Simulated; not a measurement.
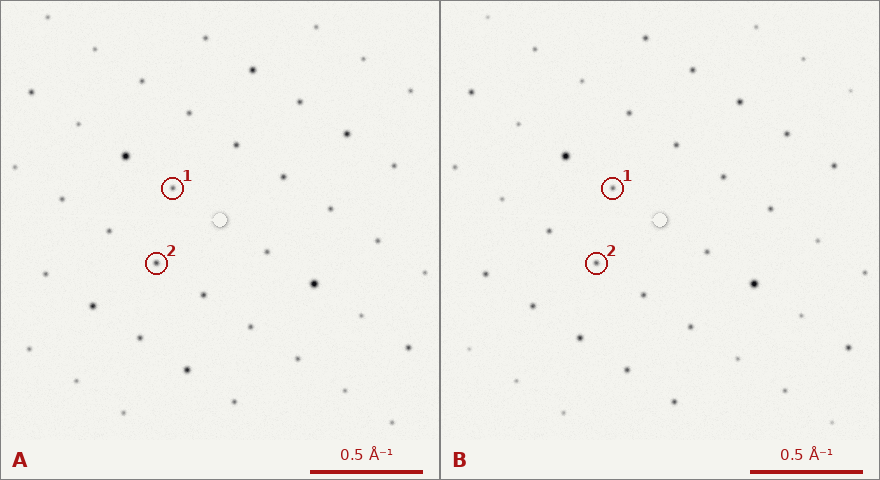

Kinematic electron diffraction patterns (120 kV, B = 0.5 Å², same scale) along [111] of the run's own cell, for the start and the end of one relaxation of WSe4N2 with DFT, PAW plane waves, r2scan. k mesh 6×6×6. The start is a generated model structure, and the relaxation ends in the nearest stationary point of its symmetry, not necessarily the ground state. Spot 1 is -1 1 0 and spot 2 is -1 0 1 in both.

Start structure:

```yaml
crystal:
  lattice:
    - [0.00000, 5.55372, 0.00000]
    - [5.55372, 0.00000, 0.00000]
    - [2.77686, 2.77686, -5.13555]
  atoms:
    - { symbol: W, position: [0.00000, 0.00000, 0.00000] }
    - { symbol: N, position: [0.00000, 0.50000, 0.00000] }
    - { symbol: N, position: [0.50000, 0.00000, 0.00000] }
    - { symbol: Se, position: [0.35700, 0.35700, 0.76220] }
    - { symbol: Se, position: [0.64300, 0.11920, 0.23780] }
    - { symbol: Se, position: [0.88080, 0.88080, 0.76220] }
    - { symbol: Se, position: [0.11920, 0.64300, 0.23780] }
```

Q: Which pattern belongs to the start structure, and which to the relaxed one?

A: B is the start: its cell gives d(1) = 3.927 Å, d(2) = 2.914 Å and an angle of 68.2°. The spot positions hardly differ, so the intensities decide: those computed from the start structure match B, and A is the relaxed structure.

Q: Name reflections whose intensity changes strongly on relaxation.

A: 0 2 -2 goes from 14 to 37 % of the strongest spot; 1 1 -2 goes from 24 to 12 % of the strongest spot; 1 -3 2 goes from 12 to 6.4 % of the strongest spot.

Q: What did the relaxation do to the structure and the energy?

A: The cell was held fixed; with the mean shift removed, the atoms moved by up to 0.28 Å relative to the cell (Se most); the space group stayed I-42m (No. 121); the free energy fell by 140 meV an atom.

Cost: the run behind this (7 atoms in its input) needed 5.3 min (wall time) on 2 threads of Arm Neoverse N1, with a peak memory of 1 GiB. Launch command: `dft run input.yaml --threads 2 --pin off --max-ram 2560MiB --backend cpu --events-out ev --progress --plain --runs-dir out`. The host was shared with other jobs. The program was a development build.
